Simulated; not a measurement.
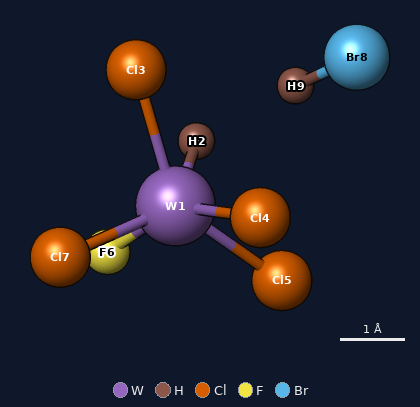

Figure 1. The structure as given in the input (ball-and-stick view, seen at a tilt; atoms are numbered from 1 in the order of the input). Sticks mark near contacts.

Run report: WH$_{2}$BrCl$_{4}$F, geometry relaxation (part 1 of 2)

The run: geometry relaxation of WH$_{2}$BrCl$_{4}$F. Method and program: RKS PBE/def2-SVP.

It belongs to a series of runs on one base structure; here: end point A relaxed. Figures and captions count atoms from 1; the log counts them from 0 in places.

The program's output:
```
The last accepted step is kept in [file] (removed where the run ends without a failure and the disk answers)
Engine: dft, aarch64-unknown-linux-gnu
Functional definition: PBE
  parameter kappa = 0.804
  parameter beta = 0.06672455060314922
  exchange = pbe_x(kappa = kappa, mu = beta*pi^2/3)
  correlation = pbe_c(beta = beta)
1696 factors; their error is unknown
mean field evaluation 1: about -124654.4833 eV, gradient 4.6e1 eV
mean field evaluation 2: about -124443.9567 eV, gradient 3.0e2 eV
mean field evaluation 4: about -124656.0042 eV, gradient 3.5e1 eV
mean field evaluation 8: about -124658.8157 eV, gradient 4.9e-1 eV
mean field evaluation 16: about -124658.6772 eV, gradient 6.9e-3 eV
mean field -124658.67723007 eV, -4581.1218915188 hartree, gradient 4.3e-5 eV, S^2 0.000000; 0 other end points of the search recorded, 0 dependent functions left out
the calculation of the forces begins
reference -124658.67729892 eV, -4581.1218940491 hartree; 64, 64 occupied and 96, 96 virtual orbitals, 1696 factors
relax step   1: F+E_penalty+E_count = -124658.67723007 eV  Δ(F+E_penalty+E_count) = +0.000e0 eV  max|allowed force component| = 1.302e0 eV/Å  Δτ_max = 0.0000 Å  (35 SCF iters, accepted)
these checks for a lower state are left out or cut short: starts, cluster_reference, orbital_swaps, neighbouring_geometries, increment
1696 factors; their error is unknown
mean field evaluation 32: about -124658.7682 eV, gradient 2.5e-5 eV
mean field -124658.76817659 eV, -4581.1252337419 hartree, gradient 2.5e-5 eV, S^2 0.000000; 0 other end points of the search recorded, 0 dependent functions left out
[... from here on the field's lines of each further geometry are left out, up to the last ...]
relax step   2: F+E_penalty+E_count = -124658.76817659 eV  Δ(F+E_penalty+E_count) = -9.095e-2 eV  max|allowed force component| = 3.234e-1 eV/Å  Δτ_max = 0.1948 Å  (39 SCF iters, accepted)
relax step   3: F+E_penalty+E_count = -124658.79749292 eV  Δ(F+E_penalty+E_count) = -2.932e-2 eV  max|allowed force component| = 1.354e-1 eV/Å  Δτ_max = 0.1905 Å  (34 SCF iters, accepted)
relax step   4: F+E_penalty+E_count = -124658.80288608 eV  Δ(F+E_penalty+E_count) = -5.393e-3 eV  max|allowed force component| = 7.652e-2 eV/Å  Δτ_max = 0.0915 Å  (35 SCF iters, accepted)
relax step   5: F+E_penalty+E_count = -124658.80946637 eV  Δ(F+E_penalty+E_count) = -6.580e-3 eV  max|allowed force component| = 2.845e-1 eV/Å  Δτ_max = 0.1430 Å  (40 SCF iters, accepted)
relax step   6: F+E_penalty+E_count = -124658.81783602 eV  Δ(F+E_penalty+E_count) = -8.370e-3 eV  max|allowed force component| = 2.199e-1 eV/Å  Δτ_max = 0.1766 Å  (40 SCF iters, accepted)
relax step   7: F+E_penalty+E_count = -124658.80321206 eV  Δ(F+E_penalty+E_count) = +1.462e-2 eV  max|allowed force component| = 7.006e-1 eV/Å  Δτ_max = 0.1991 Å  (40 SCF iters, rejected (line search))
relax step   8: F+E_penalty+E_count = -124658.82441083 eV  Δ(F+E_penalty+E_count) = -6.575e-3 eV  max|allowed force component| = 6.440e-2 eV/Å  Δτ_max = 0.0995 Å  (35 SCF iters, accepted)
relax step   9: F+E_penalty+E_count = -124658.82661834 eV  Δ(F+E_penalty+E_count) = -2.208e-3 eV  max|allowed force component| = 2.728e-1 eV/Å  Δτ_max = 0.0975 Å  (33 SCF iters, accepted)
relax step  10: F+E_penalty+E_count = -124658.82845674 eV  Δ(F+E_penalty+E_count) = -1.838e-3 eV  max|allowed force component| = 2.676e-1 eV/Å  Δτ_max = 0.0773 Å  (33 SCF iters, accepted)
relax step  11: F+E_penalty+E_count = -124658.84148767 eV  Δ(F+E_penalty+E_count) = -1.303e-2 eV  max|allowed force component| = 7.391e-2 eV/Å  Δτ_max = 0.1318 Å  (34 SCF iters, accepted)
relax step  12: F+E_penalty+E_count = -124658.84636844 eV  Δ(F+E_penalty+E_count) = -4.881e-3 eV  max|allowed force component| = 7.300e-2 eV/Å  Δτ_max = 0.0728 Å  (33 SCF iters, accepted)
relax step  13: F+E_penalty+E_count = -124658.83198612 eV  Δ(F+E_penalty+E_count) = +1.438e-2 eV  max|allowed force component| = 9.614e-1 eV/Å  Δτ_max = 0.1973 Å  (41 SCF iters, rejected (line search))
relax step  14: F+E_penalty+E_count = -124658.85176867 eV  Δ(F+E_penalty+E_count) = -5.400e-3 eV  max|allowed force component| = 2.017e-1 eV/Å  Δτ_max = 0.0976 Å  (33 SCF iters, accepted)
relax step  15: F+E_penalty+E_count = -124658.85697466 eV  Δ(F+E_penalty+E_count) = -5.206e-3 eV  max|allowed force component| = 9.914e-2 eV/Å  Δτ_max = 0.0929 Å  (34 SCF iters, accepted)
relax step  16: F+E_penalty+E_count = -124658.85291454 eV  Δ(F+E_penalty+E_count) = +4.060e-3 eV  max|allowed force component| = 4.542e-1 eV/Å  Δτ_max = 0.1464 Å  (35 SCF iters, rejected (line search))
relax step  17: F+E_penalty+E_count = -124658.86004346 eV  Δ(F+E_penalty+E_count) = -3.069e-3 eV  max|allowed force component| = 5.184e-2 eV/Å  Δτ_max = 0.0732 Å  (33 SCF iters, accepted)
relax step  18: F+E_penalty+E_count = -124658.86249942 eV  Δ(F+E_penalty+E_count) = -2.456e-3 eV  max|allowed force component| = 4.042e-2 eV/Å  Δτ_max = 0.0750 Å  (33 SCF iters, accepted)
relax step  19: F+E_penalty+E_count = -124658.86277674 eV  Δ(F+E_penalty+E_count) = -2.773e-4 eV  max|allowed force component| = 1.425e-1 eV/Å  Δτ_max = 0.0771 Å  (34 SCF iters, accepted)
relax step  20: F+E_penalty+E_count = -124658.86359114 eV  Δ(F+E_penalty+E_count) = -8.144e-4 eV  max|allowed force component| = 7.829e-2 eV/Å  Δτ_max = 0.0380 Å  (34 SCF iters, accepted)
relax step  21: F+E_penalty+E_count = -124658.86429820 eV  Δ(F+E_penalty+E_count) = -7.071e-4 eV  max|allowed force component| = 3.550e-2 eV/Å  Δτ_max = 0.0566 Å  (33 SCF iters, accepted)
relax step  22: F+E_penalty+E_count = -124658.86520485 eV  Δ(F+E_penalty+E_count) = -9.067e-4 eV  max|allowed force component| = 1.416e-1 eV/Å  Δτ_max = 0.0821 Å  (33 SCF iters, accepted)
relax step  23: F+E_penalty+E_count = -124658.86707612 eV  Δ(F+E_penalty+E_count) = -1.871e-3 eV  max|allowed force component| = 1.042e-1 eV/Å  Δτ_max = 0.1237 Å  (40 SCF iters, accepted)
relax step  24: F+E_penalty+E_count = -124658.86604275 eV  Δ(F+E_penalty+E_count) = +1.033e-3 eV  max|allowed force component| = 2.536e-1 eV/Å  Δτ_max = 0.1818 Å  (38 SCF iters, rejected (line search))
relax step  25: F+E_penalty+E_count = -124658.86988084 eV  Δ(F+E_penalty+E_count) = -2.805e-3 eV  max|allowed force component| = 1.047e-1 eV/Å  Δτ_max = 0.0865 Å  (33 SCF iters, accepted)
relax step  26: F+E_penalty+E_count = -124658.87189387 eV  Δ(F+E_penalty+E_count) = -2.013e-3 eV  max|allowed force component| = 1.255e-1 eV/Å  Δτ_max = 0.0976 Å  (33 SCF iters, accepted)
relax step  27: F+E_penalty+E_count = -124658.87311783 eV  Δ(F+E_penalty+E_count) = -1.224e-3 eV  max|allowed force component| = 2.131e-1 eV/Å  Δτ_max = 0.1464 Å  (40 SCF iters, accepted)
relax step  28: F+E_penalty+E_count = -124658.87743123 eV  Δ(F+E_penalty+E_count) = -4.313e-3 eV  max|allowed force component| = 1.825e-1 eV/Å  Δτ_max = 0.0560 Å  (33 SCF iters, accepted)
relax step  29: F+E_penalty+E_count = -124658.88095982 eV  Δ(F+E_penalty+E_count) = -3.529e-3 eV  max|allowed force component| = 1.350e-1 eV/Å  Δτ_max = 0.0897 Å  (34 SCF iters, accepted)
relax step  30: F+E_penalty+E_count = -124658.88568924 eV  Δ(F+E_penalty+E_count) = -4.729e-3 eV  max|allowed force component| = 1.357e-1 eV/Å  Δτ_max = 0.0955 Å  (34 SCF iters, accepted)
relax step  31: F+E_penalty+E_count = -124658.89059339 eV  Δ(F+E_penalty+E_count) = -4.904e-3 eV  max|allowed force component| = 2.202e-1 eV/Å  Δτ_max = 0.1950 Å  (40 SCF iters, accepted)
relax step  32: F+E_penalty+E_count = -124658.89315381 eV  Δ(F+E_penalty+E_count) = -2.560e-3 eV  max|allowed force component| = 1.748e-1 eV/Å  Δτ_max = 0.0472 Å  (34 SCF iters, accepted)
relax step  33: F+E_penalty+E_count = -124658.89599481 eV  Δ(F+E_penalty+E_count) = -2.841e-3 eV  max|allowed force component| = 1.114e-1 eV/Å  Δτ_max = 0.1236 Å  (41 SCF iters, accepted)
relax step  34: F+E_penalty+E_count = -124658.89663493 eV  Δ(F+E_penalty+E_count) = -6.401e-4 eV  max|allowed force component| = 1.520e-1 eV/Å  Δτ_max = 0.0791 Å  (35 SCF iters, accepted)
relax step  35: F+E_penalty+E_count = -124658.89794082 eV  Δ(F+E_penalty+E_count) = -1.306e-3 eV  max|allowed force component| = 1.297e-1 eV/Å  Δτ_max = 0.0263 Å  (33 SCF iters, accepted)
relax step  36: F+E_penalty+E_count = -124658.89878013 eV  Δ(F+E_penalty+E_count) = -8.393e-4 eV  max|allowed force component| = 6.776e-2 eV/Å  Δτ_max = 0.0145 Å  (35 SCF iters, accepted)
the calculation of the forces begins
reference -124658.89944414 eV, -4581.1300577351 hartree; 64, 64 occupied and 96, 96 virtual orbitals, 1696 factors
relax step  37: F+E_penalty+E_count = -124658.89937558 eV  Δ(F+E_penalty+E_count) = -5.954e-4 eV  max|allowed force component| = 1.764e-2 eV/Å  Δτ_max = 0.0248 Å  (35 SCF iters, accepted)
1696 factors; their error is unknown
mean field evaluation 288: about -124658.8994 eV, gradient 2.2e-5 eV
```

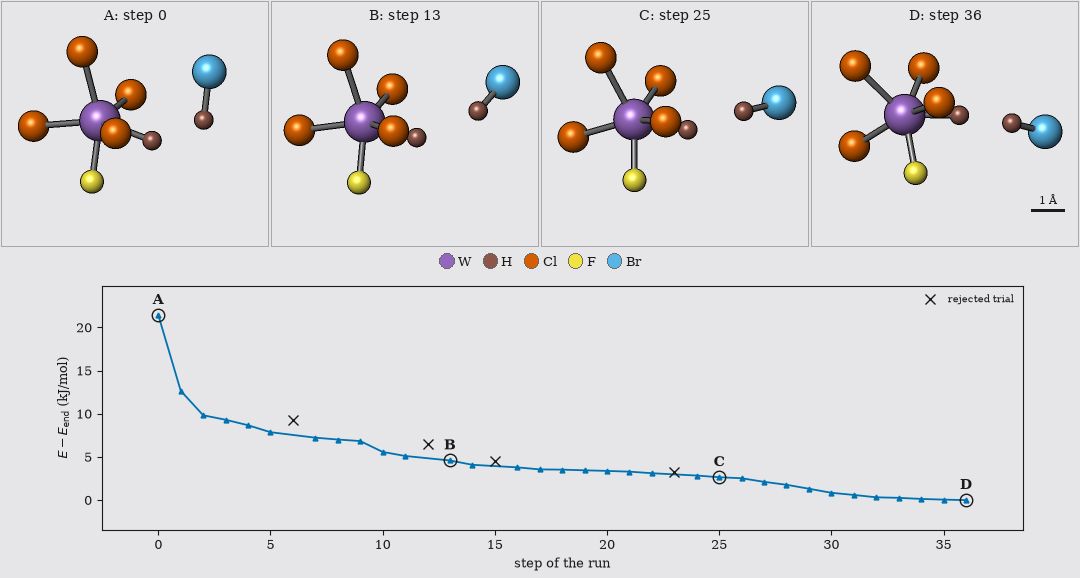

Figure 2. Frames of the relaxation (ball-and-stick view, seen at a tilt) above the curves, on which the letters mark them (the first geometry is step 0 here and step 1 in the log).

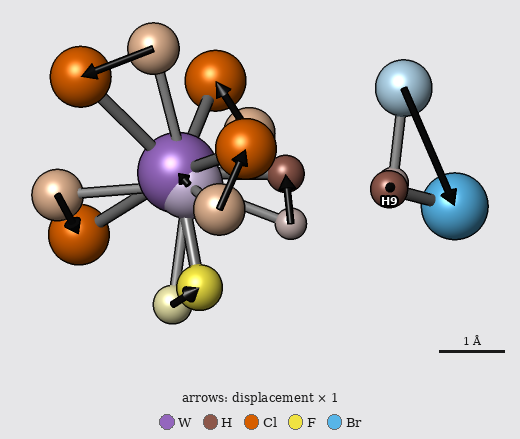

Figure 3. Start (faint) and end (solid) with the displacements as black arrows, at true length (ball-and-stick view, seen at a tilt). The two geometries are laid on each other by the best rigid fit. The largest move after the best rigid fit is that of Br8, 2.06 Å. By element the largest moves are Br 2.06 Å, Cl 1.22 Å, H 0.80 Å, F 0.61 Å, W 0.27 Å. Distances before and after: W1–Cl5 2.315 → 2.388 Å, Br8–H9 1.507 → 1.448 Å, W1–H2 1.714 → 1.687 Å, W1–Cl7 2.336 → 2.319 Å. Among the angles that change: Cl5–W1–Cl7 129.2° → 154.9°, Cl3–W1–Cl5 141.6° → 115.9°, Cl3–W1–F6 112.8° → 136.4°. The energy falls by 21.4 kJ/mol in 36 geometry steps. The largest force component goes from 1.3 to 0.018 eV/Å. The line search rejected the trial steps at points 6, 12, 15, 23 (counted from 0) and went back. (Atoms are counted from 1 in the order of the input.)

```
mean field -124658.89937558 eV, -4581.1300552156 hartree, gradient 2.2e-5 eV, S^2 0.000000; 1 other end points of the search recorded, 0 dependent functions left out
the calculation of the forces begins
reference -124658.89944414 eV, -4581.1300577351 hartree; 64, 64 occupied and 96, 96 virtual orbitals, 1696 factors
Total energy: -124658.89944414 eV, -4581.1300577351 hartree
Atom 0 at     0.039313     0.151264    -0.582593 Å, force    -0.005282     0.002437     0.017641 eV/Å
Atom 1 at     0.993020     0.344975     0.794939 Å, force     0.003457    -0.006452     0.003410 eV/Å
Atom 2 at     2.093291     0.929853    -1.227500 Å, force    -0.000976     0.003695     0.002087 eV/Å
Atom 3 at    -1.046879     1.603190    -2.004627 Å, force    -0.006564     0.001396     0.003104 eV/Å
Atom 4 at    -1.097082     1.447739     1.069730 Å, force     0.007548     0.000408    -0.013244 eV/Å
Atom 5 at    -0.609458    -1.274476     0.446255 Å, force     0.004317     0.003210    -0.014280 eV/Å
Atom 6 at     0.220892    -1.510297    -2.190359 Å, force    -0.000716    -0.006059     0.003129 eV/Å
Atom 7 at     1.624060     0.543686     3.481780 Å, force     0.008049    -0.005283     0.002027 eV/Å
Atom 8 at     0.365343     0.994267     2.926377 Å, force    -0.009834     0.006647    -0.003875 eV/Å
Dipole moment:     0.011394     0.088773    -0.250579 e Å
```

Trajectory as extended XYZ (Å, eV, eV/Å), 23 of the 37 frames kept, from step=1 to step=37:
```
9
Properties=species:S:1:pos:R:3:forces:R:3 step=1 energy=-124658.67723
W    -0.0015    0.0655   -0.3582    0.0931  -0.3065  -0.0602
H     0.6699   -0.3211    1.1710   -0.1270   0.0417  -0.1957
Cl    2.2931    0.1958   -0.5400   -0.0752   0.0108  -0.0226
Cl   -0.2529    2.2038   -1.1684    0.0470   0.0915  -0.0333
Cl   -1.7434    0.6120    1.0653   -0.0256  -0.0565   0.0265
F    -0.6119   -1.6957   -0.0467   -0.0267  -0.0139   0.1356
Cl   -0.0841   -0.7691   -2.5385    0.0276   0.0856  -0.0282
Br    1.3194    2.1984    2.4655   -0.2112  -1.1545   0.3227
H     0.9938    0.7407    2.6640    0.2980   1.3020  -0.1447
9
Properties=species:S:1:pos:R:3:forces:R:3 step=3 energy=-124658.79749
W    -0.0474   -0.0029   -0.4611   -0.1354  -0.0102  -0.0463
H     0.6295   -0.3408    1.0547   -0.0455   0.0184   0.0296
Cl    2.2434    0.1489   -0.6201    0.0348   0.0268  -0.0424
Cl   -0.2655    2.1671   -1.2155    0.0393  -0.0543   0.0204
Cl   -1.7718    0.5542    0.9826    0.0471  -0.0189   0.0277
F    -0.6562   -1.7592   -0.1178    0.0189   0.0486   0.0029
Cl   -0.1069   -0.8171   -2.6451    0.0336  -0.0177  -0.0296
Br    1.4458    2.3365    2.8021    0.0027  -0.0490   0.0191
H     1.1117    0.9436    2.9341    0.0044   0.0565   0.0186
9
Properties=species:S:1:pos:R:3:forces:R:3 step=4 energy=-124658.80289
W    -0.0595   -0.0159   -0.4874   -0.0765   0.0026  -0.0206
H     0.6090   -0.3374    1.0360    0.0020   0.0030   0.0006
Cl    2.2319    0.1431   -0.6502    0.0146   0.0045  -0.0072
Cl   -0.2696    2.1556   -1.2324    0.0091  -0.0343  -0.0005
Cl   -1.7722    0.5430    0.9681    0.0192  -0.0126   0.0194
F    -0.6646   -1.7719   -0.1420    0.0058   0.0406   0.0203
Cl   -0.1088   -0.8373   -2.6704    0.0259  -0.0020  -0.0331
Br    1.4779    2.3690    2.8795    0.0192   0.0376  -0.0020
H     1.1383    0.9820    3.0128   -0.0192  -0.0393   0.0230
9
Properties=species:S:1:pos:R:3:forces:R:3 step=6 energy=-124658.81784
W    -0.0492   -0.0170   -0.5186   -0.0296  -0.0292  -0.2199
H     0.6814   -0.3264    0.9597    0.0786  -0.0473   0.1542
Cl    2.2283    0.2777   -0.7292   -0.0633  -0.0096   0.0270
Cl   -0.3981    2.0937   -1.3678   -0.0114   0.0530  -0.0171
Cl   -1.6298    0.6131    1.0696    0.0001   0.0227   0.0371
F    -0.7444   -1.7251   -0.1291    0.0379   0.0092   0.0082
Cl   -0.0293   -0.9272   -2.6673   -0.0060  -0.0063  -0.0077
Br    1.6422    2.2119    2.9103    0.0519   0.0508  -0.0048
H     0.8814    1.0296    3.1865   -0.0583  -0.0433   0.0231
9
Properties=species:S:1:pos:R:3:forces:R:3 step=8 energy=-124658.82441
W    -0.0480   -0.0265   -0.5396   -0.0029  -0.0016  -0.0398
H     0.6991   -0.3392    0.9390    0.0195  -0.0143   0.0371
Cl    2.2227    0.2751   -0.7652   -0.0201   0.0002   0.0010
Cl   -0.4119    2.0864   -1.3851   -0.0080   0.0097  -0.0037
Cl   -1.6030    0.6099    1.0762    0.0119   0.0160   0.0179
F    -0.7358   -1.7333   -0.1346    0.0153  -0.0018  -0.0110
Cl   -0.0527   -0.9393   -2.6860   -0.0017  -0.0085  -0.0042
Br    1.6974    2.2038    2.9856   -0.0288  -0.0640   0.0114
H     0.8147    1.0934    3.2237    0.0148   0.0644  -0.0087
```

Timing: the PBE/def2-SVP relaxation behind this (9 atoms in its input) took 2.2 min of wall time on 4 threads of Arm Neoverse V1, with a peak memory of 0.28 GiB. The command was `dft run input.yaml --threads 4 --pin off --max-ram 5120MiB --backend cpu --events-out ev --progress --plain --runs-dir out`. The host was shared with other jobs. The program was a development build.
